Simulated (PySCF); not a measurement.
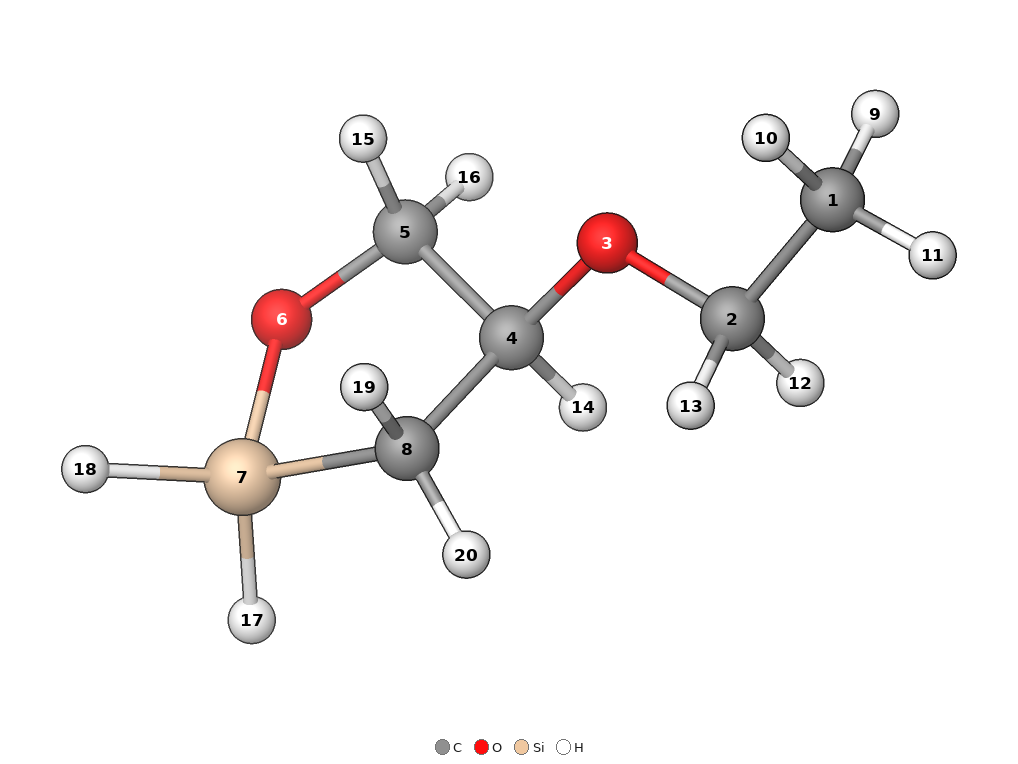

The atoms are numbered. The computed structure is the end point of a PBE0-D3(BJ)/def2-SVP optimisation. No frequency run is at hand to confirm it as a minimum.

Give the bond lengths. Leave out bonds to hydrogen.

```csv
bond,length (Å),order
C1–C2,1.509,single
C2–O3,1.402,single
O3–C4,1.396,single
C4–C5,1.534,single
C4–C8,1.538,single
C5–O6,1.410,single
O6–Si7,1.683,single
Si7–C8,1.886,single
```

The PBE0-D3(BJ)/def2-SVP geometry optimisation behind this (20 atoms in its input) took 2 min of wall time on one thread of Arm Neoverse V1, with a peak memory of 0.85 GiB. The host was shared, so the time is rough.
